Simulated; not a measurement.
# Run report: BH3O, molecular dynamics (part 1 of 3)

The run: molecular dynamics of BH3O. Method and program: RKS revPBE-D4/def2-SVPD.

It belongs to a series of runs on one base structure; here: dynamics from the highest image of the converged band. Figures and captions count atoms from 1; the log counts them from 0 in places.

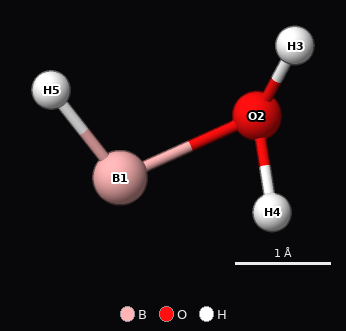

The structure as given in the input (ball-and-stick view, seen at a tilt; atoms are numbered from 1 in the order of the input).

### The input
```yaml
crystal:
  periodic: [false, false, false]
  atoms:
    - { symbol: B, position_ang: [0.072248, 0.066507, -0.476743] }
    - { symbol: O, position_ang: [0.636345, 0.215051, 1.022174] }
    - { symbol: H, position_ang: [0.295821, -0.306847, 1.802216] }
    - { symbol: H, position_ang: [1.433572, -0.131318, 0.42011] }
    - { symbol: H, position_ang: [-1.140485, -0.124795, -0.371156] }
basis:
  gaussian: { orbitals: def2-SVPD }
hamiltonian:
  xc: revpbe
  dispersion: d4
md:
  timestep: 0.5
  n_steps: 200
  ensemble: nve
  temperature: 100.0
  initial_velocities: maxwell_boltzmann
  seed: 10259
```

Launched with:
```bash
dft run input.yaml --threads 1 --pin off --max-ram 2048MiB --backend cpu --events-out ev --progress --plain --runs-dir out
```

### Output
```
Engine: dft, aarch64-unknown-linux-gnu
Functional definition: revPBE
  parameter kappa = 1.245
  parameter beta = 0.06672455060314922
  exchange = pbe_x(kappa = kappa, mu = beta*pi^2/3)
  correlation = pbe_c(beta = beta)
536 factors; their error is unknown
mean field evaluation 1: about -2761.5892 eV, gradient 4.3e1 eV
mean field evaluation 2: about -2750.9086 eV, gradient 8.6e1 eV
mean field evaluation 4: about -2765.1528 eV, gradient 7.0e0 eV
mean field evaluation 8: about -2765.3344 eV, gradient 1.7e-1 eV
mean field -2765.33446802 eV, -101.6241672888 hartree, gradient 3.9e-5 eV, S^2 0.000000; 0 other end points of the search recorded, 0 dependent functions left out
the calculation of the forces begins
reference -2765.33452042 eV, -101.6241692145 hartree; 8, 8 occupied and 59, 59 virtual orbitals, 536 factors
md step     0: t =     0.00 fs  T =   100.0 K  F+E_penalty+E_count = -2765.47972609 eV  E_kin = 0.038778 eV  conserved = -2765.44094809 eV  (25 SCF iters)
these checks for a lower state are left out or cut short: starts, cluster_reference, orbital_swaps, neighbouring_geometries, increment
536 factors; their error is unknown
mean field evaluation 16: about -2765.3521 eV, gradient 5.4e-1 eV
mean field -2765.33401243 eV, -101.6241505462 hartree, gradient 2.5e-5 eV, S^2 0.000000; 0 other end points of the search recorded, 0 dependent functions left out
the calculation of the forces begins
reference -2765.33406475 eV, -101.6241524688 hartree; 8, 8 occupied and 59, 59 virtual orbitals, 536 factors
md step     1: t =     0.50 fs  T =    98.9 K  F+E_penalty+E_count = -2765.47928249 eV  E_kin = 0.038342 eV  conserved = -2765.44094035 eV  (31 SCF iters)
[... from here on the SCF iterations and repeated set-up lines of each step are left out, up to the last step ...]
md step     2: t =     1.00 fs  T =    95.7 K  F+E_penalty+E_count = -2765.47804405 eV  E_kin = 0.037118 eV  conserved = -2765.44092567 eV  (31 SCF iters)
md step     3: t =     1.50 fs  T =    91.1 K  F+E_penalty+E_count = -2765.47622989 eV  E_kin = 0.035322 eV  conserved = -2765.44090770 eV  (31 SCF iters)
md step     4: t =     2.00 fs  T =    85.7 K  F+E_penalty+E_count = -2765.47411282 eV  E_kin = 0.033222 eV  conserved = -2765.44089049 eV  (32 SCF iters)
md step     5: t =     2.50 fs  T =    80.1 K  F+E_penalty+E_count = -2765.47195631 eV  E_kin = 0.031079 eV  conserved = -2765.44087735 eV  (31 SCF iters)
md step     6: t =     3.00 fs  T =    75.0 K  F+E_penalty+E_count = -2765.46996322 eV  E_kin = 0.029093 eV  conserved = -2765.44086976 eV  (31 SCF iters)
md step     7: t =     3.50 fs  T =    70.6 K  F+E_penalty+E_count = -2765.46825083 eV  E_kin = 0.027383 eV  conserved = -2765.44086749 eV  (31 SCF iters)
md step     8: t =     4.00 fs  T =    67.0 K  F+E_penalty+E_count = -2765.46685505 eV  E_kin = 0.025986 eV  conserved = -2765.44086870 eV  (31 SCF iters)
md step     9: t =     4.50 fs  T =    64.2 K  F+E_penalty+E_count = -2765.46575776 eV  E_kin = 0.024887 eV  conserved = -2765.44087101 eV  (30 SCF iters)
md step    10: t =     5.00 fs  T =    62.0 K  F+E_penalty+E_count = -2765.46492292 eV  E_kin = 0.024051 eV  conserved = -2765.44087236 eV  (30 SCF iters)
md step    11: t =     5.50 fs  T =    60.5 K  F+E_penalty+E_count = -2765.46432885 eV  E_kin = 0.023457 eV  conserved = -2765.44087147 eV  (30 SCF iters)
md step    12: t =     6.00 fs  T =    59.6 K  F+E_penalty+E_count = -2765.46398901 eV  E_kin = 0.023121 eV  conserved = -2765.44086783 eV  (30 SCF iters)
md step    13: t =     6.50 fs  T =    59.6 K  F+E_penalty+E_count = -2765.46395986 eV  E_kin = 0.023098 eV  conserved = -2765.44086158 eV  (30 SCF iters)
md step    14: t =     7.00 fs  T =    60.6 K  F+E_penalty+E_count = -2765.46433924 eV  E_kin = 0.023486 eV  conserved = -2765.44085308 eV  (30 SCF iters)
md step    15: t =     7.50 fs  T =    63.0 K  F+E_penalty+E_count = -2765.46526070 eV  E_kin = 0.024418 eV  conserved = -2765.44084263 eV  (30 SCF iters)
md step    16: t =     8.00 fs  T =    67.2 K  F+E_penalty+E_count = -2765.46688847 eV  E_kin = 0.026058 eV  conserved = -2765.44083024 eV  (27 SCF iters)
md step    17: t =     8.50 fs  T =    73.8 K  F+E_penalty+E_count = -2765.46941722 eV  E_kin = 0.028602 eV  conserved = -2765.44081548 eV  (30 SCF iters)
md step    18: t =     9.00 fs  T =    83.2 K  F+E_penalty+E_count = -2765.47307914 eV  E_kin = 0.032282 eV  conserved = -2765.44079727 eV  (30 SCF iters)
md step    19: t =     9.50 fs  T =    96.4 K  F+E_penalty+E_count = -2765.47816086 eV  E_kin = 0.037387 eV  conserved = -2765.44077383 eV  (30 SCF iters)
md step    20: t =    10.00 fs  T =   114.2 K  F+E_penalty+E_count = -2765.48503169 eV  E_kin = 0.044289 eV  conserved = -2765.44074255 eV  (30 SCF iters)
md step    21: t =    10.50 fs  T =   137.9 K  F+E_penalty+E_count = -2765.49418426 eV  E_kin = 0.053484 eV  conserved = -2765.44069996 eV  (30 SCF iters)
md step    22: t =    11.00 fs  T =   169.3 K  F+E_penalty+E_count = -2765.50628850 eV  E_kin = 0.065647 eV  conserved = -2765.44064167 eV  (30 SCF iters)
md step    23: t =    11.50 fs  T =   210.7 K  F+E_penalty+E_count = -2765.52226087 eV  E_kin = 0.081699 eV  conserved = -2765.44056161 eV  (29 SCF iters, 3 dispersion substeps)
md step    24: t =    12.00 fs  T =   265.4 K  F+E_penalty+E_count = -2765.54335518 eV  E_kin = 0.102903 eV  conserved = -2765.44045209 eV  (29 SCF iters, 3 dispersion substeps)
md step    25: t =    12.50 fs  T =   337.8 K  F+E_penalty+E_count = -2765.57128479 eV  E_kin = 0.130982 eV  conserved = -2765.44030272 eV  (29 SCF iters, 3 dispersion substeps)
md step    26: t =    13.00 fs  T =   434.0 K  F+E_penalty+E_count = -2765.60838861 eV  E_kin = 0.168289 eV  conserved = -2765.44009984 eV  (29 SCF iters, 3 dispersion substeps)
md step    27: t =    13.50 fs  T =   562.2 K  F+E_penalty+E_count = -2765.65784927 eV  E_kin = 0.218022 eV  conserved = -2765.43982744 eV  (29 SCF iters, 3 dispersion substeps)
md step    28: t =    14.00 fs  T =   733.6 K  F+E_penalty+E_count = -2765.72395106 eV  E_kin = 0.284480 eV  conserved = -2765.43947064 eV  (29 SCF iters, 3 dispersion substeps)
md step    29: t =    14.50 fs  T =   962.7 K  F+E_penalty+E_count = -2765.81232696 eV  E_kin = 0.373303 eV  conserved = -2765.43902383 eV  (29 SCF iters, 3 dispersion substeps)
md step    30: t =    15.00 fs  T =  1267.7 K  F+E_penalty+E_count = -2765.93008965 eV  E_kin = 0.491586 eV  conserved = -2765.43850401 eV  (29 SCF iters, 3 dispersion substeps)
md step    31: t =    15.50 fs  T =  1670.4 K  F+E_penalty+E_count = -2766.08570822 eV  E_kin = 0.647739 eV  conserved = -2765.43796932 eV  (30 SCF iters, 3 dispersion substeps)
md step    32: t =    16.00 fs  T =  2194.4 K  F+E_penalty+E_count = -2766.28847743 eV  E_kin = 0.850940 eV  conserved = -2765.43753753 eV  (30 SCF iters, 3 dispersion substeps)
md step    33: t =    16.50 fs  T =  2861.9 K  F+E_penalty+E_count = -2766.54717636 eV  E_kin = 1.109773 eV  conserved = -2765.43740288 eV  (29 SCF iters, 3 dispersion substeps)
md step    34: t =    17.00 fs  T =  3685.9 K  F+E_penalty+E_count = -2766.86713481 eV  E_kin = 1.429332 eV  conserved = -2765.43780247 eV  (27 SCF iters, 3 dispersion substeps)
md step    35: t =    17.50 fs  T =  4660.9 K  F+E_penalty+E_count = -2767.24629616 eV  E_kin = 1.807398 eV  conserved = -2765.43889821 eV  (25 SCF iters, 5 dispersion substeps)
md step    36: t =    18.00 fs  T =  5756.0 K  F+E_penalty+E_count = -2767.67271411 eV  E_kin = 2.232061 eV  conserved = -2765.44065312 eV  (28 SCF iters, 5 dispersion substeps)
md step    37: t =    18.50 fs  T =  6916.3 K  F+E_penalty+E_count = -2768.12483844 eV  E_kin = 2.682010 eV  conserved = -2765.44282852 eV  (27 SCF iters, 5 dispersion substeps)
md step    38: t =    19.00 fs  T =  8069.8 K  F+E_penalty+E_count = -2768.57442252 eV  E_kin = 3.129318 eV  conserved = -2765.44510472 eV  (27 SCF iters, 5 dispersion substeps)
md step    39: t =    19.50 fs  T =  9138.3 K  F+E_penalty+E_count = -2768.99087245 eV  E_kin = 3.543652 eV  conserved = -2765.44722085 eV  (27 SCF iters, 5 dispersion substeps)
md step    40: t =    20.00 fs  T = 10047.8 K  F+E_penalty+E_count = -2769.34532782 eV  E_kin = 3.896347 eV  conserved = -2765.44898034 eV  (27 SCF iters, 5 dispersion substeps)
md step    41: t =    20.50 fs  T = 10737.7 K  F+E_penalty+E_count = -2769.61405387 eV  E_kin = 4.163854 eV  conserved = -2765.45019970 eV  (27 SCF iters, 5 dispersion substeps)
md step    42: t =    21.00 fs  T = 11168.2 K  F+E_penalty+E_count = -2769.78151141 eV  E_kin = 4.330793 eV  conserved = -2765.45071890 eV  (27 SCF iters, 5 dispersion substeps)
md step    43: t =    21.50 fs  T = 11327.0 K  F+E_penalty+E_count = -2769.84284609 eV  E_kin = 4.392365 eV  conserved = -2765.45048130 eV  (27 SCF iters, 5 dispersion substeps)
md step    44: t =    22.00 fs  T = 11227.3 K  F+E_penalty+E_count = -2769.80328712 eV  E_kin = 4.353739 eV  conserved = -2765.44954791 eV  (27 SCF iters, 7 dispersion substeps)
md step    45: t =    22.50 fs  T = 10892.2 K  F+E_penalty+E_count = -2769.67216251 eV  E_kin = 4.223782 eV  conserved = -2765.44838036 eV  (28 SCF iters, 7 dispersion substeps)
md step    46: t =    23.00 fs  T = 10347.0 K  F+E_penalty+E_count = -2769.45907577 eV  E_kin = 4.012373 eV  conserved = -2765.44670300 eV  (28 SCF iters, 7 dispersion substeps)
md step    47: t =    23.50 fs  T =  9650.5 K  F+E_penalty+E_count = -2769.18736440 eV  E_kin = 3.742259 eV  conserved = -2765.44510515 eV  (28 SCF iters, 7 dispersion substeps)
md step    48: t =    24.00 fs  T =  8864.1 K  F+E_penalty+E_count = -2768.88103237 eV  E_kin = 3.437317 eV  conserved = -2765.44371509 eV  (28 SCF iters, 7 dispersion substeps)
md step    49: t =    24.50 fs  T =  8036.3 K  F+E_penalty+E_count = -2768.55885863 eV  E_kin = 3.116329 eV  conserved = -2765.44252998 eV  (28 SCF iters, 7 dispersion substeps)
md step    50: t =    25.00 fs  T =  7207.3 K  F+E_penalty+E_count = -2768.23641175 eV  E_kin = 2.794854 eV  conserved = -2765.44155774 eV  (28 SCF iters, 7 dispersion substeps)
md step    51: t =    25.50 fs  T =  6409.9 K  F+E_penalty+E_count = -2767.92642911 eV  E_kin = 2.485626 eV  conserved = -2765.44080345 eV  (28 SCF iters, 7 dispersion substeps)
md step    52: t =    26.00 fs  T =  5669.3 K  F+E_penalty+E_count = -2767.63871110 eV  E_kin = 2.198443 eV  conserved = -2765.44026787 eV  (29 SCF iters, 7 dispersion substeps)
md step    53: t =    26.50 fs  T =  5003.0 K  F+E_penalty+E_count = -2767.38000760 eV  E_kin = 1.940060 eV  conserved = -2765.43994768 eV  (30 SCF iters, 7 dispersion substeps)
md step    54: t =    27.00 fs  T =  4420.5 K  F+E_penalty+E_count = -2767.15401160 eV  E_kin = 1.714185 eV  conserved = -2765.43982703 eV  (25 SCF iters, 7 dispersion substeps)
md step    55: t =    27.50 fs  T =  3924.1 K  F+E_penalty+E_count = -2766.96156382 eV  E_kin = 1.521693 eV  conserved = -2765.43987047 eV  (30 SCF iters, 7 dispersion substeps)
md step    56: t =    28.00 fs  T =  3510.1 K  F+E_penalty+E_count = -2766.80117235 eV  E_kin = 1.361153 eV  conserved = -2765.44001946 eV  (29 SCF iters, 7 dispersion substeps)
md step    57: t =    28.50 fs  T =  3171.1 K  F+E_penalty+E_count = -2766.66988330 eV  E_kin = 1.229683 eV  conserved = -2765.44019983 eV  (28 SCF iters, 7 dispersion substeps)
md step    58: t =    29.00 fs  T =  2898.6 K  F+E_penalty+E_count = -2766.56437738 eV  E_kin = 1.124035 eV  conserved = -2765.44034240 eV  (29 SCF iters, 7 dispersion substeps)
md step    59: t =    29.50 fs  T =  2686.0 K  F+E_penalty+E_count = -2766.48197826 eV  E_kin = 1.041567 eV  conserved = -2765.44041148 eV  (28 SCF iters, 7 dispersion substeps)
md step    60: t =    30.00 fs  T =  2529.1 K  F+E_penalty+E_count = -2766.42115347 eV  E_kin = 0.980727 eV  conserved = -2765.44042632 eV  (29 SCF iters, 7 dispersion substeps)
md step    61: t =    30.50 fs  T =  2426.0 K  F+E_penalty+E_count = -2766.38121528 eV  E_kin = 0.940760 eV  conserved = -2765.44045497 eV  (30 SCF iters, 7 dispersion substeps)
md step    62: t =    31.00 fs  T =  2374.4 K  F+E_penalty+E_count = -2766.36133211 eV  E_kin = 0.920758 eV  conserved = -2765.44057397 eV  (30 SCF iters, 7 dispersion substeps)
md step    63: t =    31.50 fs  T =  2368.9 K  F+E_penalty+E_count = -2766.35944448 eV  E_kin = 0.918631 eV  conserved = -2765.44081372 eV  (30 SCF iters, 7 dispersion substeps)
md step    64: t =    32.00 fs  T =  2400.2 K  F+E_penalty+E_count = -2766.37185915 eV  E_kin = 0.930731 eV  conserved = -2765.44112858 eV  (30 SCF iters, 7 dispersion substeps)
md step    65: t =    32.50 fs  T =  2456.3 K  F+E_penalty+E_count = -2766.39393134 eV  E_kin = 0.952515 eV  conserved = -2765.44141596 eV  (30 SCF iters, 5 dispersion substeps)
md step    66: t =    33.00 fs  T =  2527.2 K  F+E_penalty+E_count = -2766.42155828 eV  E_kin = 0.979990 eV  conserved = -2765.44156868 eV  (30 SCF iters, 5 dispersion substeps)
md step    67: t =    33.50 fs  T =  2607.7 K  F+E_penalty+E_count = -2766.45273319 eV  E_kin = 1.011210 eV  conserved = -2765.44152347 eV  (30 SCF iters, 5 dispersion substeps)
md step    68: t =    34.00 fs  T =  2700.5 K  F+E_penalty+E_count = -2766.48846784 eV  E_kin = 1.047190 eV  conserved = -2765.44127799 eV  (30 SCF iters, 5 dispersion substeps)
md step    69: t =    34.50 fs  T =  2815.9 K  F+E_penalty+E_count = -2766.53283076 eV  E_kin = 1.091953 eV  conserved = -2765.44087822 eV  (30 SCF iters, 5 dispersion substeps)
md step    70: t =    35.00 fs  T =  2970.4 K  F+E_penalty+E_count = -2766.59227170 eV  E_kin = 1.151875 eV  conserved = -2765.44039690 eV  (30 SCF iters, 5 dispersion substeps)
md step    71: t =    35.50 fs  T =  3183.8 K  F+E_penalty+E_count = -2766.67454035 eV  E_kin = 1.234620 eV  conserved = -2765.43992053 eV  (27 SCF iters, 5 dispersion substeps)
md step    72: t =    36.00 fs  T =  3475.7 K  F+E_penalty+E_count = -2766.78737147 eV  E_kin = 1.347821 eV  conserved = -2765.43955034 eV  (29 SCF iters, 5 dispersion substeps)
md step    73: t =    36.50 fs  T =  3861.6 K  F+E_penalty+E_count = -2766.93687602 eV  E_kin = 1.497453 eV  conserved = -2765.43942312 eV  (29 SCF iters, 5 dispersion substeps)
md step    74: t =    37.00 fs  T =  4347.5 K  F+E_penalty+E_count = -2767.12561477 eV  E_kin = 1.685873 eV  conserved = -2765.43974148 eV  (30 SCF iters, 5 dispersion substeps)
md step    75: t =    37.50 fs  T =  4923.6 K  F+E_penalty+E_count = -2767.35009814 eV  E_kin = 1.909264 eV  conserved = -2765.44083392 eV  (29 SCF iters, 5 dispersion substeps)
md step    76: t =    38.00 fs  T =  5532.7 K  F+E_penalty+E_count = -2767.58880097 eV  E_kin = 2.145462 eV  conserved = -2765.44333933 eV  (28 SCF iters, 5 dispersion substeps)
md step    77: t =    38.50 fs  T =  6111.2 K  F+E_penalty+E_count = -2767.81754399 eV  E_kin = 2.369818 eV  conserved = -2765.44772550 eV  (28 SCF iters, 5 dispersion substeps)
md step    78: t =    39.00 fs  T =  6520.6 K  F+E_penalty+E_count = -2767.98282566 eV  E_kin = 2.528571 eV  conserved = -2765.45425509 eV  (28 SCF iters, 5 dispersion substeps)
md step    79: t =    39.50 fs  T =  6558.8 K  F+E_penalty+E_count = -2768.00438419 eV  E_kin = 2.543378 eV  conserved = -2765.46100655 eV  (28 SCF iters, 5 dispersion substeps)
md step    80: t =    40.00 fs  T =  6059.5 K  F+E_penalty+E_count = -2767.81075005 eV  E_kin = 2.349771 eV  conserved = -2765.46097892 eV  (27 SCF iters, 5 dispersion substeps)
md step    81: t =    40.50 fs  T =  5153.6 K  F+E_penalty+E_count = -2767.44320712 eV  E_kin = 1.998463 eV  conserved = -2765.44474413 eV  (27 SCF iters, 5 dispersion substeps)
md step    82: t =    41.00 fs  T =  4495.2 K  F+E_penalty+E_count = -2767.16346166 eV  E_kin = 1.743165 eV  conserved = -2765.42029640 eV  (27 SCF iters, 5 dispersion substeps)
md step    83: t =    41.50 fs  T =  4867.3 K  F+E_penalty+E_count = -2767.30765128 eV  E_kin = 1.887455 eV  conserved = -2765.42019647 eV  (27 SCF iters, 5 dispersion substeps)
md step    84: t =    42.00 fs  T =  6261.9 K  F+E_penalty+E_count = -2767.87496376 eV  E_kin = 2.428232 eV  conserved = -2765.44673174 eV  (27 SCF iters, 5 dispersion substeps)
md step    85: t =    42.50 fs  T =  7832.8 K  F+E_penalty+E_count = -2768.50369858 eV  E_kin = 3.037386 eV  conserved = -2765.46631256 eV  (27 SCF iters, 5 dispersion substeps)
md step    86: t =    43.00 fs  T =  8828.0 K  F+E_penalty+E_count = -2768.89092253 eV  E_kin = 3.423309 eV  conserved = -2765.46761352 eV  (27 SCF iters, 5 dispersion substeps)
md step    87: t =    43.50 fs  T =  9070.0 K  F+E_penalty+E_count = -2768.97724799 eV  E_kin = 3.517152 eV  conserved = -2765.46009591 eV  (27 SCF iters, 5 dispersion substeps)
md step    88: t =    44.00 fs  T =  8753.1 K  F+E_penalty+E_count = -2768.84614335 eV  E_kin = 3.394287 eV  conserved = -2765.45185625 eV  (27 SCF iters, 5 dispersion substeps)
md step    89: t =    44.50 fs  T =  8175.6 K  F+E_penalty+E_count = -2768.61577279 eV  E_kin = 3.170317 eV  conserved = -2765.44545594 eV  (27 SCF iters, 5 dispersion substeps)
md step    90: t =    45.00 fs  T =  7498.4 K  F+E_penalty+E_count = -2768.34874387 eV  E_kin = 2.907747 eV  conserved = -2765.44099708 eV  (27 SCF iters, 5 dispersion substeps)
```

Run time: the revPBE-D4/def2-SVPD dynamics run behind this (5 atoms in its input) needed 2.9 min of wall time on one thread of Arm Neoverse V2, with a peak memory of 0.096 GiB. The host was shared with other jobs. The program was a development build.
